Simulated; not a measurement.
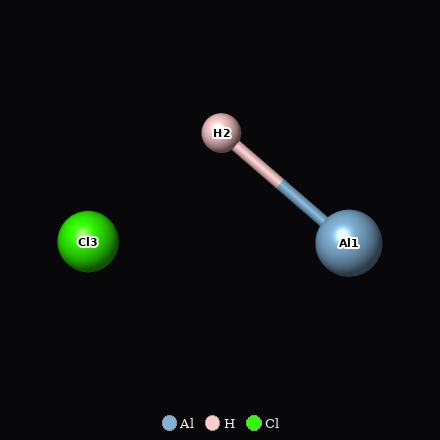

The system is Al + HCl, spin multiplicity 2; the picture shows the reference structure. Coordinates scanned: (1) distance Al1–H2; (2) distance H2–Cl3. Nothing is relaxed (the angle Al1–H2–Cl3 is fixed at 100 degrees). The scan uses a 10 × 10 grid. At 1 point there is no value. Points are written as (first, second). Energies are in kcal/mol, from Al far from the relaxed HCl (each part in its own basis). Method: UKS B3LYP-D4/aug-cc-pVTZ.

Its coordinates:

```xyz
3

Al   -1.7740    0.0000    0.0000
H     0.0000    0.0000    0.0000
Cl    0.3141    1.7815    0.0000
```

Range: distance Al1–H2 from 1.216 to 2.816 Å; distance H2–Cl3 from 1.064 to 2.664 Å.

Q: Predict the map.

A: The lowest grid point is at (1.774 Å, 1.809 Å), −9 kcal/mol from Al far from the relaxed HCl (each part in its own basis). Some other grid points that lie below all their computed neighbours, which need not make them true minima: (2.589 Å, 1.290 Å) (5 kcal/mol higher). The highest grid point, (1.216 Å, 1.064 Å), lies 194 kcal/mol above the lowest.

```csv
"distance H2–Cl3 ↓, distance Al1–H2 →",1.216,1.308,1.442,1.600,1.774,1.961,2.160,2.370,2.589,2.816
2.664,42,–,12,8,10,15,22,30,38,46
2.437,36,19,6,2,4,9,17,25,33,40
2.218,30,14,1,−3,−1,4,11,19,27,34
2.008,28,11,−2,−7,−6,−2,5,12,20,27
1.809,31,12,−2,−9,−9,−5,0,7,13,19
1.622,40,20,2,−7,−9,−7,−3,1,6,9
1.448,59,36,14,1,−4,−6,−5,−4,−2,0
1.290,91,63,35,17,7,1,−2,−4,−4,−4
1.156,137,102,68,44,28,18,11,8,6,5
1.064,185,144,104,75,55,42,34,29,26,25
```

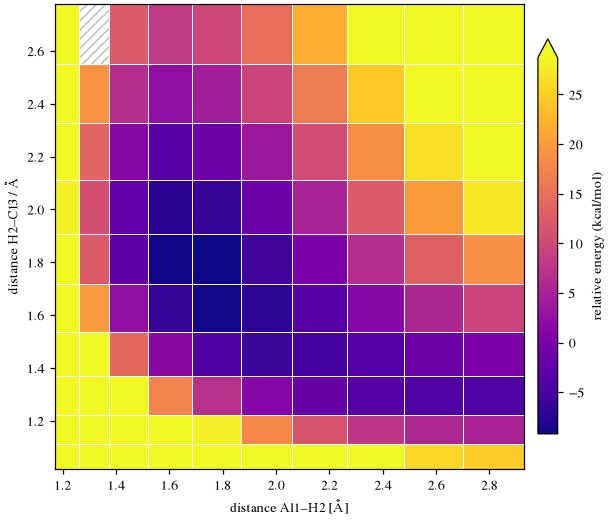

In the figure: one coloured cell a grid point, one colour for all values above the top of the scale, hatched blanks where no value was computed.

Time for the 99 points that were run: 14 min on 1 thread of Arm Neoverse V2, with other jobs on the host.
